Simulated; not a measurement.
# Dielectric response of SrO (110) films, part 5 of 6

How well do thin rocksalt SrO (110) films screen a perpendicular field?

Plane-wave DFT, PBEsol, built-in PAW.

So far. Step 27 (Response with the atoms held, 18 atoms, units 9): The induced dipole is that of a conductor 13.20 Å thick. Step 28 (Relaxing the film, 24 atoms, units 12): The gap is 2.00 eV, with the valence edge 3.25 eV and the conduction edge 1.25 eV under the upper vacuum level.

**29. Single point on the relaxed film, 24 atoms, units 12**

The next thickness, treated alike, so that differences show the interior and the faces cancel.

input.yaml reads:

```yaml
crystal:
  lattice:
    - [3.64867099, 0.0, 0.0]
    - [0.0, 5.16, 0.0]
    - [0.0, 0.0, 38.0676904501]
  atoms:
    - { symbol: Sr, position: [0.5, 0.5, 0.2419985522] }
    - { symbol: O, position: [0.5, 0.0, 0.2449749137] }
    - { symbol: Sr, position: [0.0, 0.0, 0.2851962326] }
    - { symbol: O, position: [0.0, 0.5, 0.2831232523] }
    - { symbol: Sr, position: [0.5, 0.5, 0.334750348] }
    - { symbol: O, position: [0.5, 0.0, 0.3362093367] }
    - { symbol: Sr, position: [0.0, 0.0, 0.3814282857] }
    - { symbol: O, position: [0.0, 0.5, 0.3804073483] }
    - { symbol: Sr, position: [0.5, 0.5, 0.4290076005] }
    - { symbol: O, position: [0.5, 0.0, 0.4297316607] }
    - { symbol: Sr, position: [0.0, 0.0, 0.4763344738] }
    - { symbol: O, position: [0.0, 0.5, 0.4757432684] }
    - { symbol: Sr, position: [0.5, 0.5, 0.5236655262] }
    - { symbol: O, position: [0.5, 0.0, 0.5242567311] }
    - { symbol: Sr, position: [0.0, 0.0, 0.5709923992] }
    - { symbol: O, position: [0.0, 0.5, 0.5702683416] }
    - { symbol: Sr, position: [0.5, 0.5, 0.6185717143] }
    - { symbol: O, position: [0.5, 0.0, 0.6195926507] }
    - { symbol: Sr, position: [0.0, 0.0, 0.6652496515] }
    - { symbol: O, position: [0.0, 0.5, 0.6637906649] }
    - { symbol: Sr, position: [0.5, 0.5, 0.7148037667] }
    - { symbol: O, position: [0.5, 0.0, 0.7168767482] }
    - { symbol: Sr, position: [0.0, 0.0, 0.7580014477] }
    - { symbol: O, position: [0.0, 0.5, 0.755025085] }
kpoints:
  mp_grid: { grid: [8, 6, 1] }
hamiltonian:
  xc: pbesol
scf:
  occupations: { method: fixed }
  convergence: { dr2_threshold: 1.0e-09 }
efield:
  axis: 3
  dipole_correction: true
  ramp_position: 0.97
  ramp_width: 0.06
output:
  eigenvalues: true
  write_potential: true
  write_density: true
  volumetric_format: npy
```

Run with:

```console
dft run input.yaml --threads 4 --pin off --max-ram 16384MiB --backend cpu --events-out ev --progress --plain --runs-dir out
```

Numbers of over 12 decimals in the logs are rounded to 6 here.

What it wrote:

```text
[...]
Crystal: 24 atoms, lattice volume = 716.706 Å³
Basis set: ecut = 420 eV, 13975 PW (Γ)
Bands: 120, of which v1, the nominal top of the filled ones, is band 96 counted from 1 (95 counted from 0)
Symmetry: 4 space group operations
k-points: 20 of 48
[...]
k-point 0: bands = [... 92 lower, 3.1259, 3.1259, 3.3272, 3.3290, 5.3311, 5.3371, 6.1678, 6.4740, ... 20 higher]
  k-point 1: bands = [... 92 lower, 2.9387, 2.9408, 3.2982, 3.2997, 5.4857, 5.4899, 6.2850, 6.6328, ... 20 higher]
  k-point 2: bands = [... 92 lower, 2.8722, 2.8761, 3.2426, 3.2434, 5.8314, 5.8340, 6.6199, 6.9143, ... 20 higher]
  k-point 19: bands = [... 92 lower, 2.8524, 2.8524, 3.1382, 3.1382, 7.3470, 7.3471, 8.4853, 8.4853, ... 20 higher]
[key lines of the parts left out:]
SCF converged after 11 iterations
Free energy (F): -48670.446921 eV
Fermi energy:    3.328985 eV
Dipole field:    D = -0.000001 V/Å  (p = -0.000004 e·Å, saw-weighted, corrected)
Work function:   Φ+ = 3.2510 eV   Φ− = 3.2509 eV
```

Run time: 1.7 min. Hardware: 4 threads of Arm Neoverse V1, shared host; peak memory 2.8 GiB.

The gap is 2.00 eV, with the valence edge 3.25 eV and the conduction edge 1.25 eV under the upper vacuum level.

**30. Atoms held, 24 atoms, units 12, field 0.05 V/Å**

input.yaml, as its differences from that of step 29:

```diff
@@ -36,3 +36,3 @@
   occupations: { method: fixed }
-  convergence: { dr2_threshold: 1.0e-09 }
+  convergence: { dr2_threshold: 1.0e-10 }
 efield:
@@ -42,4 +42,4 @@
   ramp_width: 0.06
+  amplitude: 0.05
 output:
-  eigenvalues: true
   write_potential: true
```

What it wrote:

```text
[...]
Crystal: 24 atoms, lattice volume = 716.706 Å³
Basis set: ecut = 420 eV, 13975 PW (Γ)
Bands: 120, of which v1, the nominal top of the filled ones, is band 96 counted from 1 (95 counted from 0)
Symmetry: 4 space group operations
k-points: 20 of 48
[...]
k-point 0: bands = [... 92 lower, 3.0314, 3.2117, 3.2479, 3.4448, 5.1536, 5.5100, 6.1587, 6.3919, ... 20 higher]
  k-point 1: bands = [... 92 lower, 2.8926, 3.0449, 3.1825, 3.4156, 5.3054, 5.6659, 6.2758, 6.5642, ... 20 higher]
  k-point 2: bands = [... 92 lower, 2.7785, 2.9752, 3.1267, 3.3596, 5.6530, 6.0091, 6.6064, 6.9026, ... 20 higher]
  k-point 19: bands = [... 92 lower, 2.7372, 2.9683, 3.0129, 3.2632, 7.1985, 7.4949, 8.3650, 8.3960, ... 20 higher]
[key lines of the parts left out:]
SCF converged after 16 iterations
Free energy (F): -48670.449159 eV
Fermi energy:    3.444811 eV
Dipole field:    D = 0.022598 V/Å  (p = 0.089506 e·Å, saw-weighted, corrected)
```

Run time: 2.1 min. Hardware: 4 threads; peak memory 2.8 GiB; 8.1 min of CPU time.

The dipole is 0.0895 e·Å, and the gap on the mesh 1.709 eV.

**31. Single point, 24 atoms, units 12, field -0.05 V/Å**

input.yaml, as its differences from that of step 30:

```diff
@@ -42,3 +42,3 @@
   ramp_width: 0.06
-  amplitude: 0.05
+  amplitude: -0.05
 output:
```

What it wrote:

```text
[...]
Crystal: 24 atoms, lattice volume = 716.706 Å³
Basis set: ecut = 420 eV, 13975 PW (Γ)
Bands: 120, of which v1, the nominal top of the filled ones, is band 96 counted from 1 (95 counted from 0)
Symmetry: 4 space group operations
k-points: 20 of 48
[...]
k-point 0: bands = [... 92 lower, 3.0314, 3.2117, 3.2479, 3.4448, 5.1532, 5.5104, 6.1587, 6.3917, ... 20 higher]
  k-point 1: bands = [... 92 lower, 2.8926, 3.0449, 3.1825, 3.4156, 5.3051, 5.6662, 6.2758, 6.5641, ... 20 higher]
  k-point 2: bands = [... 92 lower, 2.7785, 2.9752, 3.1267, 3.3596, 5.6527, 6.0093, 6.6064, 6.9025, ... 20 higher]
  k-point 19: bands = [... 92 lower, 2.7372, 2.9683, 3.0129, 3.2632, 7.1985, 7.4949, 8.3649, 8.3958, ... 20 higher]
[key lines of the parts left out:]
SCF converged after 16 iterations
Free energy (F): -48670.449159 eV
Fermi energy:    3.444816 eV
Dipole field:    D = -0.022600 V/Å  (p = -0.089514 e·Å, saw-weighted, corrected)
```

Wall time 2.1 min (4 threads); peak memory 2.8 GiB; 8.2 min of CPU time.

The dipole is -0.0895 e·Å, and the gap on the mesh 1.708 eV.

**32. Response with the atoms held, 24 atoms, units 12**

This step: plane-wave DFT, PBEsol, built-in PAW; response to a field along the normal, atoms held.

Local field over the applied field, running mean. From the potentials at -0.05 and 0.05 V/Å; running mean over 1.824 Å, taken twice. The local field over applied field by z:

| z (Å) | local field over applied field |
| --- | --- |
| 5.0 | 0.990 |
| 7.5 | 0.691 |
| 10.0 | 0.175 |
| 12.5 | 0.273 |
| 15.0 | 0.263 |
| 17.5 | 0.254 |
| 20.0 | 0.258 |
| 22.5 | 0.268 |
| 25.0 | 0.253 |
| 27.5 | 0.207 |
| 30.0 | 0.514 |
| 32.5 | 0.975 |

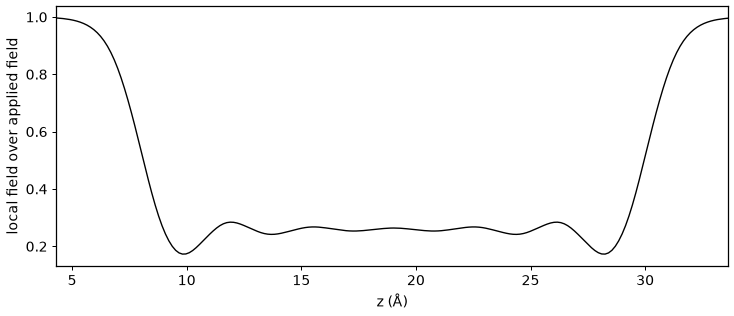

Local field over applied field against z.

The induced dipole is that of a conductor 17.21 Å thick.

**33. Relaxing in the field, 24 atoms, units 12, field 0.05 V/Å**

This step: plane-wave DFT, PBEsol, built-in PAW.

The same pair of relaxations in the field for this thickness.

input.yaml, as its differences from that of step 31:

```diff
@@ -42,3 +42,6 @@
   ramp_width: 0.06
-  amplitude: -0.05
+  amplitude: 0.05
+relax:
+  f_tol: 0.0006
+  max_steps: 70
 output:
```

What it wrote:

```text
[...]
Crystal: 24 atoms, lattice volume = 716.706 Å³
Basis set: ecut = 420 eV, 13975 PW (Γ), exchange–correlation on 50×72×512 points (8 copies of the dense FFT grid, shifted against one another)
Bands: 120, of which v1, the nominal top of the filled ones, is band 96 counted from 1 (95 counted from 0)
Symmetry: 4 space group operations
k-points: 20 of 48
[...]
- { symbol: O, position: [0, 0.5, 0.570226] }
    - { symbol: Sr, position: [0.5, 0.5, 0.618608] }
    - { symbol: O, position: [0.5, 0.0, 0.619572] }
    - { symbol: Sr, position: [1.1322837144477874e-19, 0.0, 0.665315] }
    - { symbol: O, position: [0, 0.5, 0.663740] }
    - { symbol: Sr, position: [0.5, 0.5, 0.714828] }
    - { symbol: O, position: [0.5, 0.0, 0.716884] }
    - { symbol: Sr, position: [1.2682804642071502e-19, 0.0, 0.758074] }
    - { symbol: O, position: [0, 0.5, 0.754969] }
[key lines of the parts left out:]
SCF converged after 7 iterations
Free energy (F): -48670.449205 eV
Fermi energy:    3.351662 eV
Dipole field:    D = 0.028359 V/Å  (p = 0.112323 e·Å, saw-weighted, corrected)
```

Wall time 5.3 min (4 threads); peak memory 2.3 GiB; 21 min of CPU time.

The relaxation took 5 steps and lowered the energy by 5.7e-4 eV; the largest force on the free atoms ends at 5.0e-4 eV/Å.

The dipole is 0.112 e·Å, and the gap on the mesh 1.909 eV.

**34. Field on, atoms free, 24 atoms, units 12, field -0.05 V/Å**

The opposite sign, again from the field-free geometry; the difference of the two cancels what relaxes without a field.

input.yaml, as its differences from that of step 33:

```diff
@@ -42,3 +42,3 @@
   ramp_width: 0.06
-  amplitude: 0.05
+  amplitude: -0.05
 relax:
```

What it wrote:

```text
[...]
Crystal: 24 atoms, lattice volume = 716.706 Å³
Basis set: ecut = 420 eV, 13975 PW (Γ), exchange–correlation on 50×72×512 points (8 copies of the dense FFT grid, shifted against one another)
Bands: 120, of which v1, the nominal top of the filled ones, is band 96 counted from 1 (95 counted from 0)
Symmetry: 4 space group operations
k-points: 20 of 48
[...]
- { symbol: O, position: [0, 0.5, 0.570320] }
    - { symbol: Sr, position: [0.5, 0.5, 0.618550] }
    - { symbol: O, position: [0.5, 0.0, 0.619627] }
    - { symbol: Sr, position: [0, 0.0, 0.665202] }
    - { symbol: O, position: [1.180997002020903e-19, 0.5, 0.663859] }
    - { symbol: Sr, position: [0.5, 0.5, 0.714801] }
    - { symbol: O, position: [0.5, 0.0, 0.716892] }
    - { symbol: Sr, position: [0, 0.0, 0.757952] }
    - { symbol: O, position: [1.3686543202715736e-19, 0.5, 0.755104] }
[key lines of the parts left out:]
SCF converged after 7 iterations
Free energy (F): -48670.449205 eV
Fermi energy:    3.351662 eV
Dipole field:    D = -0.028359 V/Å  (p = -0.112323 e·Å, saw-weighted, corrected)
```

Elapsed: 5.5 min, on 4 threads; peak memory 2.3 GiB; 21 min of CPU time.

The relaxation took 5 steps and lowered the energy by 5.7e-4 eV; the largest force on the free atoms ends at 5.0e-4 eV/Å.

The dipole is -0.112 e·Å, and the gap on the mesh 1.909 eV.

**35. Response with the atoms relaxed, 24 atoms, units 12**

This step: plane-wave DFT, PBEsol, built-in PAW; response to a field along the normal, atoms relaxed.

The local field over applied field oscillates, so the rows of the table below give means over windows of 2 Å about each position, cut where the curve ends. Its maxima inside the range that stand out by 2 % of the span (Å: value): 11.0: 0.278, 14.6: 0.157, 19.0: 0.0734, 23.5: 0.157, 27.1: 0.278. Its minima: 9.4: -0.189, 12.8: -0.0997, 16.4: -0.00524, 21.7: -0.00524, 25.3: -0.0997, 28.7: -0.189.

Local field over the applied field, running mean. From the potentials at -0.05 and 0.05 V/Å; running mean over 1.824 Å, taken twice. Table of local field over applied field by z; means over each step:

| z (Å) | local field over applied field |
| --- | --- |
| 6 | 0.951 |
| 8 | 0.427 |
| 10 | 0.00301 |
| 12 | 0.0823 |
| 14 | 0.0618 |
| 16 | 0.0398 |
| 18 | 0.0556 |
| 20 | 0.0575 |
| 22 | 0.0361 |
| 24 | 0.0690 |
| 26 | 0.0699 |
| 28 | 0.0167 |
| 30 | 0.393 |
| 32 | 0.947 |

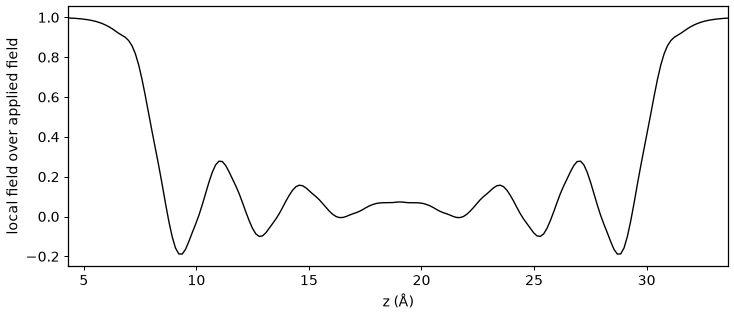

Local field over applied field against z.

The induced dipole is that of a conductor 21.59 Å thick.

**36. Relaxation, 32 atoms, units 16**

This step: plane-wave DFT, PBEsol, built-in PAW.

System of this step: SrO (110), 16 units. The cell holds 32 atoms: 16 Sr and 16 O. Its edges and angles: a = 3.649 Å, b = 5.160 Å, c = 45.365 Å, α = 90.0°, β = 90.0°, γ = 90.0°. It derives from SrO (rocksalt SrO). Vacuum lies along c.

The next thickness, treated alike, so that differences show the interior and the faces cancel.

input.yaml reads:

```yaml
crystal:
  lattice:
    - [3.64867099, 0.0, 0.0]
    - [0.0, 5.16, 0.0]
    - [0.0, 0.0, 45.3650324319]
  atoms:
    - { symbol: Sr, position: [0.5, 0.5, 0.1983906881] }
    - { symbol: O, position: [0.5, 0.0, 0.1983906881] }
    - { symbol: Sr, position: [0.0, 0.0, 0.238605263] }
    - { symbol: O, position: [0.0, 0.5, 0.238605263] }
    - { symbol: Sr, position: [0.5, 0.5, 0.2788198379] }
    - { symbol: O, position: [0.5, 0.0, 0.2788198379] }
    - { symbol: Sr, position: [0.0, 0.0, 0.3190344129] }
    - { symbol: O, position: [0.0, 0.5, 0.3190344129] }
    - { symbol: Sr, position: [0.5, 0.5, 0.3592489878] }
    - { symbol: O, position: [0.5, 0.0, 0.3592489878] }
    - { symbol: Sr, position: [0.0, 0.0, 0.3994635627] }
    - { symbol: O, position: [0.0, 0.5, 0.3994635627] }
    - { symbol: Sr, position: [0.5, 0.5, 0.4396781376] }
    - { symbol: O, position: [0.5, 0.0, 0.4396781376] }
    - { symbol: Sr, position: [0.0, 0.0, 0.4798927125] }
    - { symbol: O, position: [0.0, 0.5, 0.4798927125] }
    - { symbol: Sr, position: [0.5, 0.5, 0.5201072875] }
    - { symbol: O, position: [0.5, 0.0, 0.5201072875] }
    - { symbol: Sr, position: [0.0, 0.0, 0.5603218624] }
    - { symbol: O, position: [0.0, 0.5, 0.5603218624] }
    - { symbol: Sr, position: [0.5, 0.5, 0.6005364373] }
    - { symbol: O, position: [0.5, 0.0, 0.6005364373] }
    - { symbol: Sr, position: [0.0, 0.0, 0.6407510122] }
    - { symbol: O, position: [0.0, 0.5, 0.6407510122] }
    - { symbol: Sr, position: [0.5, 0.5, 0.6809655871] }
    - { symbol: O, position: [0.5, 0.0, 0.6809655871] }
    - { symbol: Sr, position: [0.0, 0.0, 0.7211801621] }
    - { symbol: O, position: [0.0, 0.5, 0.7211801621] }
    - { symbol: Sr, position: [0.5, 0.5, 0.761394737] }
    - { symbol: O, position: [0.5, 0.0, 0.761394737] }
    - { symbol: Sr, position: [0.0, 0.0, 0.8016093119] }
    - { symbol: O, position: [0.0, 0.5, 0.8016093119] }
kpoints:
  mp_grid: { grid: [8, 6, 1] }
hamiltonian:
  xc: pbesol
scf:
  occupations: { method: fixed }
  convergence: { dr2_threshold: 1.0e-09 }
efield:
  axis: 3
  dipole_correction: true
  ramp_position: 0.97
  ramp_width: 0.06
relax:
  f_tol: 0.003
  max_steps: 100
output:
  write_potential: true
  write_density: true
  volumetric_format: npy
```

What it wrote:

```text
[...]
Crystal: 32 atoms, lattice volume = 854.094 Å³
Basis set: ecut = 420 eV, 16683 PW (Γ), exchange–correlation on 50×72×640 points (8 copies of the dense FFT grid, shifted against one another)
Bands: 160, of which v1, the nominal top of the filled ones, is band 128 counted from 1 (127 counted from 0)
Symmetry: 4 space group operations
k-points: 20 of 48
[...]
- { symbol: Sr, position: [0.5, 0.5, 0.678981] }
    - { symbol: O, position: [0.5, 0.0, 0.679781] }
    - { symbol: Sr, position: [0.0, 0.0, 0.718139] }
    - { symbol: O, position: [0.0, 0.5, 0.716947] }
    - { symbol: Sr, position: [0.5, 0.5, 0.759729] }
    - { symbol: O, position: [0.5, 0.0, 0.761447] }
    - { symbol: Sr, position: [0.0, 0.0, 0.795971] }
    - { symbol: O, position: [0.0, 0.5, 0.793486] }
[key lines of the parts left out:]
SCF converged after 8 iterations
Free energy (F): -64894.898986 eV
Fermi energy:    4.113580 eV
Dipole field:    D = -0.000000 V/Å  (p = -0.000001 e·Å, saw-weighted, corrected)
Work function:   Φ+ = 3.2518 eV   Φ− = 3.2518 eV
```

Run time: 11 min. Hardware: 4 threads; peak memory 3.4 GiB; 44 min of CPU time.

Running mean over 1.824 Å of the planar mean; the ramp of the sawtooth is left out. Table of electron's electrostatic potential energy less the highest filled level by z:

| z (Å) | electron's electrostatic potential energy less the highest filled level (eV) |
| --- | --- |
| 5.0 | 3.25 |
| 7.5 | 2.82 |
| 10.0 | -7.63 |
| 12.5 | -5.91 |
| 15.0 | -6.04 |
| 17.5 | -6.23 |
| 20.0 | -6.07 |
| 22.5 | -6.18 |
| 25.0 | -6.12 |
| 27.5 | -6.10 |
| 30.0 | -6.04 |
| 32.5 | -6.07 |
| 35.0 | -7.35 |
| 37.5 | 1.95 |
| 40.0 | 3.25 |

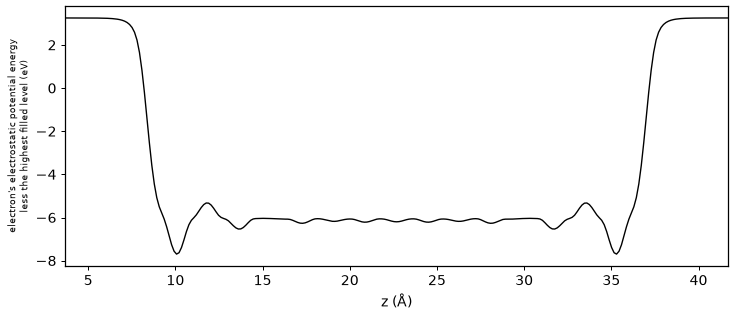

Electron's electrostatic potential energy less the highest filled level against z.

The relaxation took 6 steps and lowered the energy by 0.57 eV; the largest force on the free atoms ends at 0.0013 eV/Å.

The gap is 2.01 eV, with the valence edge 3.25 eV and the conduction edge 1.25 eV under the upper vacuum level.

**37. The series together**

Times are for 4 threads of Arm Neoverse V1, shared host. The series side by side:

| no. | units | gap by band count (eV) | ionisation energy, upper face (eV) | electron affinity, upper face (eV) | time | memory (GiB) |
| --- | --- | --- | --- | --- | --- | --- |
| 1 | 5 | 1.702 | 3.106 | 1.405 | 96 s | 0.98 |
| 2 | 6 | 1.990 | 3.249 | 1.259 | 1.9 min | 1.1 |
| 3 | 8 | 1.993 | 3.245 | 1.252 | 2.9 min | 1.4 |
| 4 | 9 | 1.972 | 3.236 | 1.264 | 3.7 min | 1.6 |
| 5 | 12 | 2.003 | 3.251 | 1.247 | 7.3 min | 2.3 |
| 6 | 16 | 2.005 | 3.252 | 1.247 | 11 min | 3.4 |

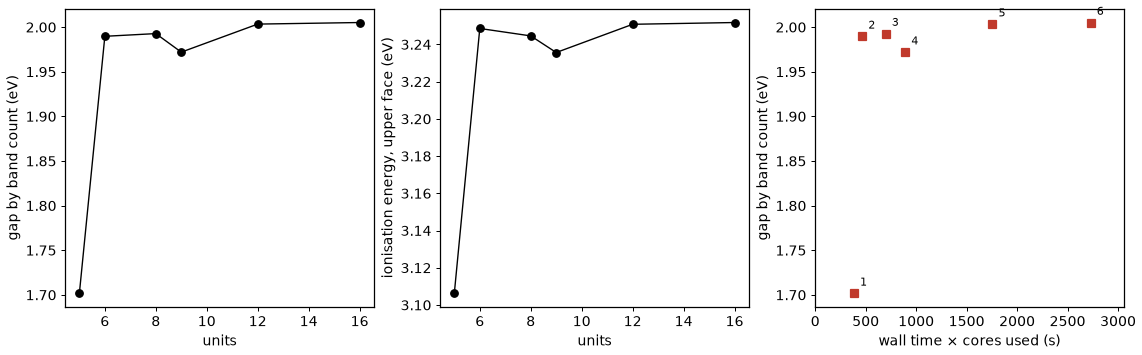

The series as plots; the last panel sets the first result against cost, with the runs numbered as in the table.

The valence density, planar mean (5) oscillates, so the rows of the table below give means over windows of 2 Å about each position, cut where the curve ends. Its maxima inside the range that stand out by 2 % of the span (Å: e/Å³): 9.3: 0.714, 10.7: 0.718, 12.6: 0.715, 14.6: 0.718, 16.0: 0.714. Its minima: 10.0: 0.327, 11.7: 0.205, 13.6: 0.205, 15.3: 0.327.

The runs together. Valence density, planar mean against z; means over each step:

| z (Å) | 5 (e/Å³) | 6 (e/Å³) | 8 (e/Å³) | 9 (e/Å³) | 12 (e/Å³) | 16 (e/Å³) |
| --- | --- | --- | --- | --- | --- | --- |
| 4 | 7.2e-6 | 6.3e-6 | 6.2e-6 | 6.0e-6 | 5.6e-6 | 5.2e-6 |
| 6 | 5.2e-4 | 4.9e-4 | 4.7e-4 | 4.6e-4 | 4.3e-4 | 3.9e-4 |
| 8 | 0.150 | 0.146 | 0.140 | 0.136 | 0.127 | 0.115 |
| 10 | 0.565 | 0.576 | 0.574 | 0.572 | 0.571 | 0.569 |
| 12 | 0.461 | 0.433 | 0.439 | 0.444 | 0.444 | 0.443 |
| 14 | 0.461 | 0.498 | 0.493 | 0.490 | 0.495 | 0.500 |
| 16 | 0.468 | 0.443 | 0.452 | 0.456 | 0.455 | 0.460 |
| 18 | 0.0192 | 0.443 | 0.449 | 0.452 | 0.454 | 0.454 |
| 20 | 1.1e-4 | 0.0106 | 0.470 | 0.441 | 0.451 | 0.449 |
| 22 | 1.6e-6 | 7.0e-5 | 0.378 | 0.498 | 0.452 | 0.455 |
| 24 | 0 | 9.7e-7 | 0.00333 | 0.333 | 0.488 | 0.469 |

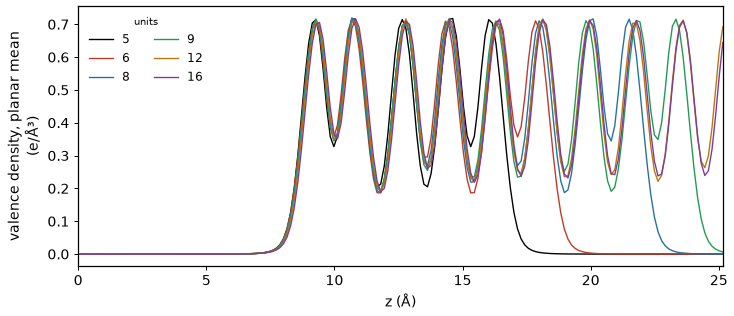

Valence density, planar mean, plotted against z.

(Continued in part 6 of 6.)

[Logs are printed without paths, hosts, clocks, repeated set-up lines and the standing remarks that a program may print on its own settings, such as how far it seeks lower states.]

[Hosts, paths, dates, database ids (printed as entryN), source tags and the programs' standing remarks are cut or masked in the printed files.]

[Maps of the electrostatic potential energy from the program leave out the sawtooth potential of an applied field or a dipole correction, so their vacuum need not be flat; planar profiles and work functions include it.]
